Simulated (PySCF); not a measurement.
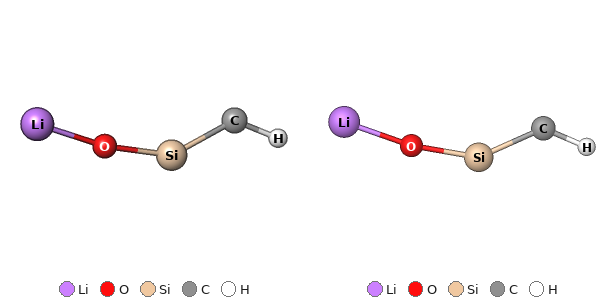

The picture comes from a calculation with PySCF.

The same structure drawn twice, from different directions.

Describe the molecule.

The molecule is CHLiOSi. The point group is Cs. All atoms lie on one plane. Coordination, clear cases only: 1 Si bent; 1 C bent.

Timing: the PBE0-D4/def2-TZVP run behind this (5 atoms in its input) took 39 s (wall time) on 2 threads of AMD EPYC 7B13. The host was shared with other jobs.
